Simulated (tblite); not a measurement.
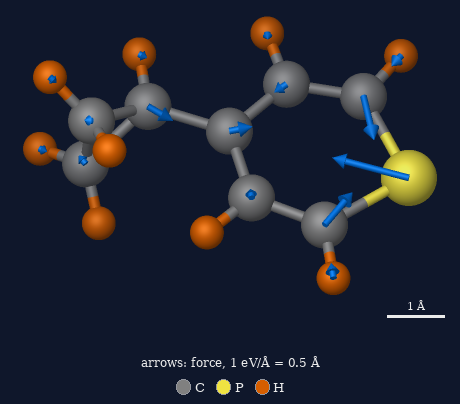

Starting geometry of C8H9P with the computed forces as blue arrows. A ball-and-stick model, seen at a tilt.

Theory: GFN2-xTB geometry optimisation, gas phase in tblite. 

> What follows when this structure is relaxed?

It isn't relaxed: the largest force vector, on the P atom, is 2.82 eV/Å. The final displacements follow the starting forces only in part (cosine between the two patterns 0.61). The energy falls by 34.9 kJ/mol in 31 geometry steps. The largest move after the best rigid fit is that of the P atom, 0.11 Å. Largest moves by element: P 0.11 Å, H 0.09 Å, C 0.08 Å. Near-neighbour distances that change, for instance: C–P 1.830 → 1.734 Å, C–C 1.515 → 1.479 Å, C–C 1.427 → 1.394 Å, C–H 1.099 → 1.084 Å. Bond angles that change, for instance: C–C–C 127.6° → 124.5°, C–C–C 127.2° → 124.2°, C–C–H 120.1° → 117.9°. Cost: 0.17 s on 1 thread of Intel(R) Xeon(R) 6975P-C (shared host).
